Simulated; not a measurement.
# Ga2Se3 (alpha (ferroelectric) quintuple layer): the gap up the ladder of methods

What gap does each level of theory give for Ga2Se3 (alpha (ferroelectric) quintuple layer), and in what time?

Method: density functionals, hybrids and G0W0, plane waves, PAW.

### Step 1. Starting point

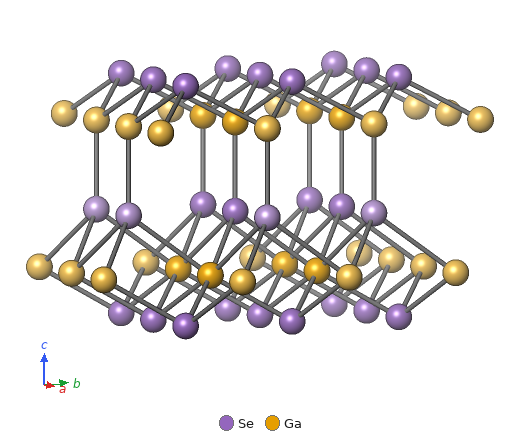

The cell as given, from the side, with the c axis up (selenium purple, gallium orange). 2×2×1 cells are drawn. Some periodic images of atoms are drawn too.

The cell holds 5 atoms: 3 Se and 2 Ga. Its edges and angles: a = 3.842 Å, b = 3.842 Å, c = 35.900 Å, α = 90.0°, β = 90.0°, γ = 120.0°. Vacuum lies along c.

The structure was relaxed with PBE. The runs that relaxed it are not among those shown. The Coulomb interaction is cut off across the vacuum.

The logs state that the PAW files were generated under PBE.

### Step 2. PBE on the 6×6×1 mesh

Levels along a band path and on the mesh show where this functional puts the band edges.

This step: DFT, PBE, plane waves, PAW; PAW set soft_1.

Contents of input.yaml:

```yaml
crystal:
  lattice:
    - [3.8423570834, 0.0, 0.0]
    - [-1.9211785417, 3.3275788446, 0.0]
    - [0.0, 0.0, 35.9]
  atoms:
    - { symbol: Se, position: [0.0, 0.0, 0.5884270315] }
    - { symbol: Ga, position: [0.3333333333, 0.6666666667, 0.556571838] }
    - { symbol: Se, position: [0.3333333333, 0.6666666667, 0.4908311595] }
    - { symbol: Ga, position: [0.6666666667, 0.3333333333, 0.4462090722] }
    - { symbol: Se, position: [0.0, 0.0, 0.4115729685] }
  periodic: [true, true, false]
kpoints:
  mp_grid: { grid: [6, 6, 1] }
  band_path:
    path:
      - [0, 0, 0]
      - [0.5, 0, 0]
      - [0.3333333333333, 0.3333333333333, 0]
      - [0, 0, 0]
    npoints: 10
hamiltonian:
  xc: pbe
  pseudopotentials: { kind: paw, paw: { folder: soft_1 } }
scf:
  occupations: { method: fermi_dirac, width: 0.02 }
  n_extra_bands: 5
output:
  eigenvalues: true
  write_density: true
  write_potential: true
  elf: true
  volumetric_format: npy
```

The run is started by

```console
dft run input.yaml --threads 4 --pin off --max-ram 17510MiB --backend cpu --events-out ev --progress --plain --runs-dir out
```

Numbers of over 12 decimals in the logs are rounded to 6 here.

Output:

```text
scf.n_extra_bands = 5 over 37 filled bands (N_el = 74.0): the run solves 42 bands
Engine: dft, aarch64-unknown-linux-gnu
Pseudopotentials: kind: paw
Pseudopotential: Se, paw, valence charge 16, recommended cutoff 420 eV (normal), soft_1/Se.paw
Pseudopotential: Ga, paw, valence charge 13, recommended cutoff 420 eV (normal), soft_1/Ga.paw
Functional definition: PBE
  parameter kappa = 0.804
  parameter beta = 0.066725
  exchange = pbe_x(kappa = kappa, mu = beta*pi^2/3)
  correlation = pbe_c(beta = beta)
Crystal: 5 atoms, lattice volume = 459.008 Å³
Basis set: ecut = 420 eV, 8927 PW (Γ)
Bands: 42, of which v1, the nominal top of the filled ones, is band 37 counted from 1 (36 counted from 0)
Symmetry: 6 space group operations
Space group: P3m1 (ITA 156), of the structure as read, at distance tolerance 7.7e-5 Å
k-points: 7 of 36 (time reversal used)
Non-local potential: Se, projectors of the file, l = 0: 2, l = 1: 2, l = 2: 3, l = 3: 1
Non-local potential: Ga, projectors of the file, l = 0: 2, l = 1: 2, l = 2: 3, l = 3: 1
PAW form: soft (Blöchl's): semilocal exchange-correlation on the pseudo side does not see the compensation charge
PAW one-centre angular grid: Se, 590 points (default); XC on 64 Gauss nodes
PAW one-centre angular grid: Ga, 590 points (default); XC on 64 Gauss nodes
Initial density: superposition of atomic densities (neutral atoms: chi_scale 0, normalization atom)
Initial wavefunctions: pseudopotential atomic-orbital guess
Functional: x = pbe(κ = 0.804, μ = 0.219515), c = pbe(β = 0.066725)
SCF iter   1: F=—  HF=-23976.320373 eV  |F-HF|=—  |Δ(HF+E_count)|=         —  Δρ=1.92e-2  dr2=2.29e0  ethr=3.10e-3  ⟨swp⟩=11.7  Hψ=1463  notcnv=0
preconditioner: auto → Resta (q_TF=auto, 2.013 Å⁻¹)  ε∞=1.8  [insulator: Δε(μ)=1.601 eV  Ē_g=12.864 eV  σ=0.020 eV  W_gap=1.00  n_scr=64 (ndim 8)  ℏωp=11.5 eV  f_vac=0.722  D(μ)=0.00/eV (n_scr^D=0)  ε∞_Penn≈1.8  vacuum switching on, ρ_ref=1.2e-2 e/Å³]
SCF iter   2: F=—  HF=-23976.127644 eV  |F-HF|=—  |Δ(HF+E_count)|=   1.93e-1  Δρ=1.08e-2  dr2=4.88e0  ethr=3.10e-3  ⟨swp⟩=5.0  Hψ=608  notcnv=0  defer=7
preconditioner: auto → LDOS  [insulator: Δε(μ)=0.368 eV  Ē_g=12.993 eV  σ=0.020 eV  W_gap=0.73  n_scr=64 (ndim 8)  ℏωp=11.5 eV  f_vac=0.724  D(μ)=2.29/eV (n_scr^D=10)  ε∞_Penn≈1.8  β→1.0]
SCF iter   3: F=—  HF=-23975.900933 eV  |F-HF|=—  |Δ(HF+E_count)|=   2.27e-1  Δρ=5.30e-3  dr2=4.29e-1  ethr=3.10e-3  ⟨swp⟩=3.4  Hψ=419  notcnv=0  defer=5
SCF iter   4: F=—  HF=-23976.106222 eV  |F-HF|=—  |Δ(HF+E_count)|=   2.05e-1  Δρ=6.21e-3  dr2=1.56e0  ethr=5.80e-4  ⟨swp⟩=5.1  Hψ=648  notcnv=0  defer=7  recentre
SCF iter   5: F=—  HF=-23975.843895 eV  |F-HF|=—  |Δ(HF+E_count)|=   2.62e-1  Δρ=1.37e-3  dr2=8.52e-3  ethr=5.80e-4  ⟨swp⟩=4.7  Hψ=522  notcnv=0  defer=6
SCF iter   6: F=—  HF=-23975.845674 eV  |F-HF|=—  |Δ(HF+E_count)|=   1.78e-3  Δρ=3.99e-4  dr2=8.94e-4  ethr=1.15e-5  ⟨swp⟩=3.4  Hψ=726  notcnv=0  defer=6
SCF iter   7: F=—  HF=-23975.845714 eV  |F-HF|=—  |Δ(HF+E_count)|=   3.92e-5  Δρ=1.65e-4  dr2=2.34e-4  ethr=1.21e-6  ⟨swp⟩=2.9  Hψ=532  notcnv=0  defer=6
SCF iter   8: F=—  HF=-23975.845718 eV  |F-HF|=—  |Δ(HF+E_count)|=   3.98e-6  Δρ=7.20e-5  dr2=2.11e-5  ethr=3.16e-7  ⟨swp⟩=2.9  Hψ=425  notcnv=0  defer=6
SCF iter   9: F=—  HF=-23975.845759 eV  |F-HF|=—  |Δ(HF+E_count)|=   4.19e-5  Δρ=2.25e-5  dr2=7.55e-6  ethr=2.85e-8  ⟨swp⟩=2.9  Hψ=525  notcnv=0  defer=6
SCF iter  10: F=—  HF=-23975.845761 eV  |F-HF|=—  |Δ(HF+E_count)|=   1.57e-6  Δρ=6.09e-6  dr2=1.36e-7  ethr=1.02e-8  ⟨swp⟩=2.1  Hψ=360  notcnv=0  defer=6
SCF iter  11: F=-23975.845761 eV  HF=-23975.845761 eV  |F-HF|=5.39e-9  |Δ(HF+E_count)|=   2.37e-7  Δρ=2.15e-6  dr2=3.34e-8  ethr=1.35e-10  ⟨swp⟩=13.9  Hψ=1124  notcnv=0
SCF 1 converged in 11 iterations: F = -23975.845761 eV  dr2 = 3.34e-8
[...]
NSCF: frozen V_eff on 31 k-points
WARN: The output density's exchange-correlation potential varies sharply where the density is thin. Do not read a vacuum level from v_tot or v_xc, or from such a field of the output density. On a cell that repeats whose density bears no net charge and no dipole along the vacuum's axis use v_es (v_loc + v_h of the components); under efield.dipole_correction with no amplitude use v_es + v_field, which holds any externa [...]
SCF converged after 11 iterations
Free energy (F): -23975.845761 eV
Harris-Foulkes:  -23975.845761 eV  (|F-HF|=5.39e-9)
Internal energy: -23975.845761 eV  (E = F + TS)
E sigma→0 (E₀):  -23975.845761 eV
Fermi energy:    -5.012591 eV
--- Per-component energies (eV) ---
  E_band       = -2242.839964
  E_kinetic    = 553.197894
  E_local      = -250097.386482  (includes V_loc(G=0)·N_el)
  E_nonlocal   = -1247.139377
  E_hartree    = 125156.664076
  E_xc         = -379.957443
  E_vxc        = -380.487300  (∫ρ·V_xc dr)
  E_paw        = -10376.601334  (= ΣΔE_a)
  E_vpaw       = -1384.346124  (= ΣTr[D̂ρ^β])
  E_aug_tail   = -0.001574  (compensation charges beyond the density's cutoff)
  E_ewald      = 112415.378479
  E_smearing   = -0.000000  (= −TS)
  E_closure    = -0.000000  (closes the sum)
  Σ components = -23975.845761   (vs F -23975.845761, Δ=0.00e0)
--- Band table (eV; the first three rows and the last of 7) ---
  k-point 0: bands = [... 33 lower, -5.8686, -5.8686, -5.6900, -5.6900, -4.5662, -3.6263, -1.8247, -1.0554, ... 1 higher]
  k-point 1: bands = [... 33 lower, -6.7563, -6.5628, -6.3238, -5.4948, -3.6055, -2.8914, -1.7572 (-1.7572°), -0.9953, ... 1 higher]
  k-point 2: bands = [... 33 lower, -7.3995, -7.2830, -6.5114, -5.6491, -4.0238, -3.4620, -2.2191, -0.7684, ... 1 higher]
  k-point 6: bands = [... 33 lower, -8.1704, -7.8362, -7.4480, -5.9522, -3.4822, -2.9813, -1.3246, -0.4394, ... 1 higher]
  ° read free of the cell's end (the report's vacuum.weakly_bound_levels)
```

Elapsed: 11 s, on 4 threads of Arm Neoverse V1, shared host; peak memory 0.92 GiB; 44 s of CPU time.

This step gave:

```yaml
filled_bands: 37
gap: 0.9283 eV
valence_top_at: k = (0.150, 0.000, 0.000)
conduction_bottom_at: Γ
least_direct_gap: 1.124 eV
cell_height: 35.90 Å
thickness_between_outer_atoms: 6.349 Å
ionisation_potential_top_face: 4.951 eV
electron_affinity_top_face: 4.023 eV
```

Over mesh and path the gap is 0.928 eV, from k = (0.150, 0.000, 0.000) to k = Γ. The least direct gap found is 1.124 eV, at k = Γ. The program's warnings for this run: xc potential rough in thin density.

### Step 3. PBE+SOC on the 9×9×1 mesh

This run has two-component orbitals with spin-orbit coupling.

This step: DFT, PBE with spin-orbit coupling, plane waves, PAW; PAW set soft_1.

Edit input.yaml of step 2 so:

```diff
@@ -13,3 +13,3 @@
 kpoints:
-  mp_grid: { grid: [6, 6, 1] }
+  mp_grid: { grid: [9, 9, 1] }
   band_path:
@@ -23,11 +23,10 @@
   xc: pbe
-  pseudopotentials: { kind: paw, paw: { folder: soft_1 } }
+  pseudopotentials: { kind: paw_fr, paw: { folder: soft_1 } }
 scf:
   occupations: { method: fermi_dirac, width: 0.02 }
-  n_extra_bands: 5
+  n_extra_bands: 10
+magnetization:
+  noncollinear: true
+  spin_orbit: true
 output:
   eigenvalues: true
-  write_density: true
-  write_potential: true
-  elf: true
-  volumetric_format: npy
```

Output:

```text
[...]
non-collinear run that drives no moment, with spin-orbit: no starting moment large enough to seed its density (crystal.atoms[].spin), no starting occupations that ask for one, no magnetisation constraint and no magnetic field, so the semilocal B_xc is pinned to zero
Crystal: 5 atoms, lattice volume = 459.008 Å³
Basis set: ecut = 420 eV, 8927 PW (Γ)
Bands: 84, of which v1, the nominal top of the filled ones, is band 74 counted from 1 (73 counted from 0)
Symmetry: 6 space group operations + 6 with time reversal
[...]
k-points: 12 of 81 (time reversal used)
Projection manifold: j_resolved (fully-relativistic pseudo-atomic orbitals)
[...]
iter 1 solved again at ethr=3.08e-3 eV; its pass at ethr=3.10e-3 eV (dr2=2.28e0 eV) is discarded
[...]
site 1: m = (+0.0000, +0.0000, +0.0000) μB, |m| = 0.0000 μB  (R = 0.97 Å)
  site 2: m = (+0.0000, +0.0000, +0.0000) μB, |m| = 0.0000 μB  (R = 0.97 Å)
  site 3: m = (+0.0000, +0.0000, +0.0000) μB, |m| = 0.0000 μB  (R = 1.05 Å)
  site 4: m = (+0.0000, +0.0000, +0.0000) μB, |m| = 0.0000 μB  (R = 1.05 Å)
Free energy (F): -23976.514549 eV
[...]
Internal energy: -23976.514549 eV  (E = F + TS)
E sigma→0 (E₀):  -23976.514549 eV
Fermi energy:    -5.014042 eV
[...]
--- Band table (eV; the first three rows and the last of 12) ---
  k-point 0: bands = [... 70 lower, -5.7382, -5.7382, -5.5611, -5.5611, -4.5641, -4.5641, -3.6269, -3.6269, ... 6 higher]
  k-point 1: bands = [... 70 lower, -6.0214, -6.0014, -5.5093, -5.5044, -3.9237, -3.8866, -3.0679, -3.0217, ... 6 higher]
  k-point 2: bands = [... 70 lower, -6.5002, -6.3865, -5.5291, -5.5215, -3.6225, -3.6052, -3.0134, -2.9714, ... 6 higher]
  k-point 11: bands = [... 70 lower, -7.5126, -7.3882, -5.9967, -5.9215, -3.5013, -3.4754, -3.0364, -2.9351, ... 6 higher]
  ° read free of the cell's end (the report's vacuum.weakly_bound_levels)
[key lines of the parts left out:]
SCF converged after 11 iterations
Magnetization: |M| = 0.0000 μB,  M = (+0.0000, +0.0000, +0.0000) μB
```

Run time: 2.1 min. Hardware: 4 threads; peak memory 3 GiB; 8.2 min of CPU time.

This step gave:

```yaml
filled_bands: 74
gap: 0.9246 eV
valence_top_at: k = (0.150, 0.000, 0.000)
conduction_bottom_at: Γ
least_direct_gap: 0.9970 eV
cell_height: 35.90 Å
thickness_between_outer_atoms: 6.349 Å
ionisation_potential_top_face: 4.946 eV
electron_affinity_top_face: 4.021 eV
```

Over mesh and path the gap is 0.925 eV, from k = (0.150, 0.000, 0.000) to k = Γ. The least direct gap found is 0.997 eV, at k = Γ. On the 9×9×1 mesh alone the same run gives 0.940 eV, so that mesh misses an edge of PBE+SOC: 0.940 − 0.925 = +0.015 eV. PBE+SOC against PBE: 0.925 − 0.928 = −0.003 eV. The runs also differ in mesh (6×6×1 and 9×9×1), so how much of this comes from spin-orbit coupling alone is not known.

### Step 4. HSE06 on the 3×3×1 mesh

HSE06 mixes in a quarter of exact exchange at short range.

This step: DFT, HSE06, plane waves, PAW; PAW set soft_1.

Contents of input.yaml:

```yaml
crystal:
  lattice:
    - [3.8423570834, 0.0, 0.0]
    - [-1.9211785417, 3.3275788446, 0.0]
    - [0.0, 0.0, 35.9]
  atoms:
    - { symbol: Se, position: [0.0, 0.0, 0.5884270315] }
    - { symbol: Ga, position: [0.3333333333, 0.6666666667, 0.556571838] }
    - { symbol: Se, position: [0.3333333333, 0.6666666667, 0.4908311595] }
    - { symbol: Ga, position: [0.6666666667, 0.3333333333, 0.4462090722] }
    - { symbol: Se, position: [0.0, 0.0, 0.4115729685] }
  periodic: [true, true, false]
kpoints:
  mp_grid: { grid: [3, 3, 1] }
  band_path:
    path:
      - [0.0, 0.0, 0.0]
      - [0.5, 0.0, 0.0]
      - [0.3333333333, 0.3333333333, 0.0]
      - [0.15, 0.0, 0.0]
    npoints: 1
hamiltonian:
  xc: hse06
  pseudopotentials: { kind: paw, paw: { folder: soft_1 } }
scf:
  occupations: { method: fixed }
  n_extra_bands: 5
  convergence: { dr2_threshold: 1.0e-10 }
output:
  eigenvalues: true
  write_density: true
  write_potential: true
  elf: true
  volumetric_format: npy
```

Output:

```text
[...]
exact exchange: scf.exx.singularity resolves to wigner_seitz, which cuts the screened interaction at the faces of the exchange supercell's Wigner-Seitz cell, so that each pair interacts once, at the shortest of its separations (the periodic images that this leaves out come, for a point-like exchange hole, to about 0.001 eV on a filled level). The cut falls within the interaction's reach, and what an exchange supercel [...]
[...]
Internal energy: -23980.923711 eV  (E = F + TS)
E sigma→0 (E₀):  -23980.923711 eV
Fermi energy:    -6.174173 eV
[...]
--- Band table (eV) ---
  k-point 0: bands = [... 33 lower, -6.3955, -6.3955, -6.2475, -6.2475, -4.2176, -3.1709, -1.4319, -0.8914, ... 1 higher]
  k-point 1: bands = [... 33 lower, -8.0404, -7.9519, -7.0474, -6.1742, -3.7277, -3.0981, -1.8996, -0.3659, ... 1 higher]
  k-point 2: bands = [... 33 lower, -8.9071, -8.5608, -8.0205, -6.4714, -3.2002, -2.5791, -0.9137, -0.0206, ... 1 higher]
  the weakly bound empty levels are not read free of the cell's end (exact_exchange)
[key lines of the parts left out:]
Free energy (F): -23980.923711 eV
```

The job ended after 90 s (4 threads; peak memory 3.1 GiB; 5.6 min of CPU time).

This step gave:

- gap: 1.792 eV
- valence top at: k = (0.150, 0.000, 0.000)
- conduction bottom at: Γ
- least direct gap: 2.030 eV
- ionisation potential (top face): 5.403 eV
- electron affinity (top face): 3.611 eV
- exact-exchange fraction: 0.25

Over mesh and listed points the gap is 1.792 eV, from k = (0.150, 0.000, 0.000) to k = Γ. The least direct gap found is 2.030 eV, at k = Γ. On the 3×3×1 mesh alone the same run gives 1.957 eV, so that mesh misses an edge of HSE06: 1.957 − 1.792 = +0.165 eV. HSE06 against PBE: 1.792 − 0.928 = +0.864 eV. The runs also differ in mesh (6×6×1 and 3×3×1), so how much of this comes from the functional alone is not known. The program's warnings for this run: metallic iterate; xc potential rough in thin density.

### Step 5. PBE0 on the 3×3×1 mesh

PBE0 mixes in a quarter of exact exchange at all distances.

This step: DFT, PBE0, plane waves, PAW; PAW set soft_1.

Edit input.yaml of step 4 so:

```diff
@@ -22,3 +22,3 @@
 hamiltonian:
-  xc: hse06
+  xc: pbe0
   pseudopotentials: { kind: paw, paw: { folder: soft_1 } }
@@ -27,3 +27,2 @@
   n_extra_bands: 5
-  convergence: { dr2_threshold: 1.0e-10 }
 output:
```

Output:

```text
[...]
Crystal: 5 atoms, lattice volume = 459.008 Å³
Basis set: ecut = 420 eV, 8927 PW (Γ)
Bands: 42, of which v1, the nominal top of the filled ones, is band 37 counted from 1 (36 counted from 0)
Symmetry: 6 space group operations
[...]
k-points: 3 of 9 (time reversal used)
[...]
Internal energy: -23980.794028 eV  (E = F + TS)
E sigma→0 (E₀):  -23980.794028 eV
Fermi energy:    -6.534697 eV
[...]
--- Band table (eV) ---
  k-point 0: bands = [... 33 lower, -6.7639, -6.7639, -6.6091, -6.6091, -3.8895, -2.8257, -1.0892, -0.6898, ... 1 higher]
  k-point 1: bands = [... 33 lower, -8.4110, -8.3332, -7.4110, -6.5347, -3.3906, -2.7470, -1.5521, -0.0167, ... 1 higher]
  k-point 2: bands = [... 33 lower, -9.2960, -8.9510, -8.3815, -6.8329, -2.8566, -2.2312, -0.5478, 0.3377, ... 1 higher]
  the weakly bound empty levels are not read free of the cell's end (exact_exchange)
[key lines of the parts left out:]
Free energy (F): -23980.794028 eV
```

Elapsed: 88 s, on 4 threads; peak memory 3.1 GiB; 5.5 min of CPU time.

Numbers from this step:

| Quantity | Value |
| --- | --- |
| gap | 2.462 eV |
| valence top at | k = (0.150, 0.000, 0.000) |
| conduction bottom at | Γ |
| least direct gap | 2.720 eV |
| ionisation potential (top face) | 5.737 eV |
| electron affinity (top face) | 3.275 eV |
| exact-exchange fraction | 0.25 |

Over mesh and listed points the gap is 2.462 eV, from k = (0.150, 0.000, 0.000) to k = Γ. The least direct gap found is 2.720 eV, at k = Γ. On the 3×3×1 mesh alone the same run gives 2.645 eV, so that mesh misses an edge of PBE0: 2.645 − 2.462 = +0.183 eV. PBE0 against HSE06: 2.462 − 1.792 = +0.670 eV, with the same mesh, files and cutoff, and both edges at the same k points. The program's warnings for this run: metallic iterate; xc potential rough in thin density.

### Step 6. G0W0@PBE, 6×6×1 mesh, 546 empty bands, screening to 65 eV, PAW set soft_1 files

G0W0 replaces the xc potential by a self-energy built once from the orbitals of the start. Levels are corrected in the window of bands that the input names, at points of the mesh.

This step: G0W0 on PBE, plane waves, PAW; PAW set soft_1.

Contents of input.yaml:

```yaml
crystal:
  lattice:
    - [3.8423570834, 0.0, 0.0]
    - [-1.9211785417, 3.3275788446, 0.0]
    - [0.0, 0.0, 35.9]
  atoms:
    - { symbol: Se, position: [0.0, 0.0, 0.5884270315] }
    - { symbol: Ga, position: [0.3333333333, 0.6666666667, 0.556571838] }
    - { symbol: Se, position: [0.3333333333, 0.6666666667, 0.4908311595] }
    - { symbol: Ga, position: [0.6666666667, 0.3333333333, 0.4462090722] }
    - { symbol: Se, position: [0.0, 0.0, 0.4115729685] }
  periodic: [true, true, false]
kpoints:
  mp_grid: { grid: [6, 6, 1] }
hamiltonian:
  xc: pbe
  pseudopotentials: { kind: paw, paw: { folder: soft_1 } }
scf:
  occupations: { method: fixed }
  convergence: { dr2_threshold: 1.0e-10 }
gw:
  n_empty_bands: 546
  ecut_chi: 65.0
  qp_bands: [v2, c2]
  qp_kpoints: band_edges
  screening: { model: contour_deformation }
```

Output:

```text
[...]
Crystal: 5 atoms, lattice volume = 459.008 Å³
Basis set: ecut = 420 eV, 8927 PW (Γ)
Bands: 45, of which v1, the nominal top of the filled ones, is band 37 counted from 1 (36 counted from 0)
Symmetry: 6 space group operations
[...]
k-points: 7 of 36 (time reversal used)
[...]
1    39     -2.8913   -10.3166    -3.4802   -14.4338  0.7413    -2.2349    -2.2543  root
[...]
6    36     -7.4479   -17.0858     2.1122   -14.4827  0.6952    -7.9480    -7.9388  root
     6    37     -5.9521   -17.0388     2.0437   -14.4837  0.7122    -6.4755    -6.4635  root
     6    38     -3.4821    -9.1746    -3.2595   -12.9154  0.7484    -2.9924    -3.0009  root
     6    39     -2.9813   -10.4114    -3.5045   -14.6069  0.7403    -2.2692    -2.2904  root
[key lines of the parts left out:]
SCF converged after 15 iterations
Free energy (F): -23975.845761 eV
Fermi energy:    -5.494695 eV
```

Wall time 11 min (4 threads); peak memory 6.9 GiB.

This step gave:

* bands summed: 583
* plane waves in the screening matrix: 581
* G0W0 gap over the corrected points: 1.983 eV
* k of the valence top: 0, 0.1667, 0
* k of the conduction bottom: 0, 0, 0
* starting gap on the mesh: 0.9285 eV
* Z at the valence top: 0.7287
* Z at the conduction bottom: 0.7603
* least direct G0W0 gap over the corrected points: 2.200 eV

Over 5 of 7 irreducible mesh points the G0W0 gap is 1.983 eV, from k = (0.000, 0.167, 0.000) to k = Γ. The PBE gap of this run on the mesh is 0.929 eV. The two states that bound the G0W0 gap lie that far apart at the start, so the correction of the gap is 1.983 − 0.929 = +1.054 eV.

(Continued in part 2 of 2.)

[Paths, hosts, dates, memory and timing lines, banners, echoed tables and standing remarks are left out of the program output.]

[Logs are printed without paths, hosts, clocks, repeated set-up lines and the standing remarks that a program may print on its own settings, such as how far it seeks lower states.]

[Runs of the session that timed out or met a known fault of the program may be left out.]

[Cells called generated may have been cut or substituted from an entry of the Crystallography Open Database or the Materials Project.]

[Hosts, paths, dates, database ids (printed as entryN), source tags and the programs' standing remarks are cut or masked in the printed files.]
